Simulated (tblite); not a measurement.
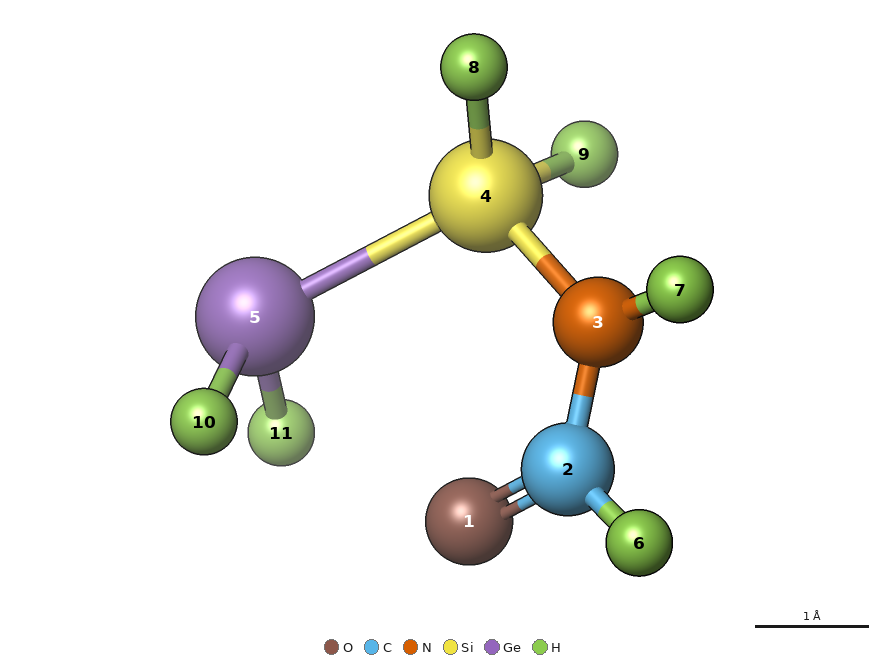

Orthographic view. Atoms fade into the background with distance from the viewer. State: neutral, doublet. The geometry was computed by an optimisation with GFN2-xTB. A GFN2-xTB frequency run at this geometry shows a minimum.

Write a Z-matrix (Å, degrees) in the order of the atom numbers, with these reference atoms: 2 to 1; 3 to 2, 1; 4 to 3, 2, 1; 5 to 4, 3, 2; 6 to 2, 1, 3; 7 to 3, 2, 6; 8 to 4, 3, 7; 9 to 4, 8, 3; 10 to 5, 4, 9; 11 to 5, 10, 1.

```
O  
C    1   1.212
N    2   1.333   1   123.6
Si   3   1.776   2   118.2   1     1.1
Ge   4   2.377   3   108.9   2    20.2
H    2   1.104   1   121.2   3   179.8
H    3   1.007   2   117.6   6    -1.9
H    4   1.467   3   101.1   7   -33.6
H    4   1.467   8   109.2   3  -108.7
H    5   1.548   4   110.2   9   151.5
H    5   1.541  10   100.7   1    61.8
```

The GFN2-xTB harmonic vibrations run behind this (11 atoms in its input) took 0.2 s of wall time on one thread of Arm Neoverse V2, with a peak memory of 0.18 GiB. The host was shared, so the time is rough.
